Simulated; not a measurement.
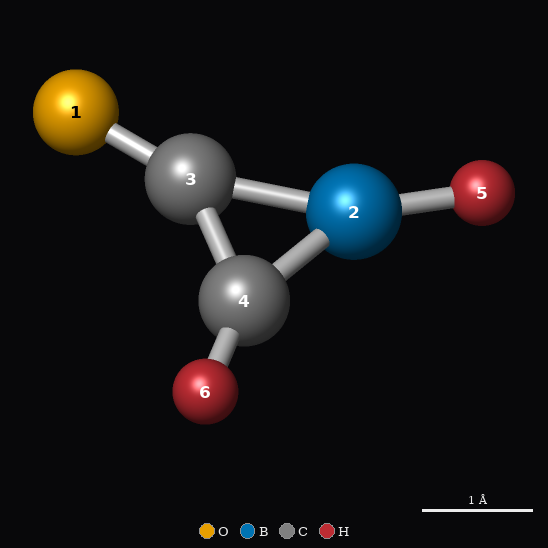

Numbered structure. State: charge −1, singlet. The geometry was computed by an optimisation with PBE0-D4/def2-TZVPD. No frequency run is at hand to confirm it as a minimum.

Which atoms are bonded, and how long are the bonds?

```json
{"bond": "O1–C3", "length (Å)": "1.245"}
{"bond": "B2–C3", "length (Å)": "1.518"}
{"bond": "B2–C4", "length (Å)": "1.453"}
{"bond": "B2–H5", "length (Å)": "1.206"}
{"bond": "C3–C4", "length (Å)": "1.405"}
{"bond": "C4–H6", "length (Å)": "1.091"}
```

Run time: the PBE0-D4/def2-TZVPD run behind this (6 atoms in its input) took 21 s of wall time on 2 threads of Arm Neoverse V2. The host was shared, so the time is rough. The program was a development build.
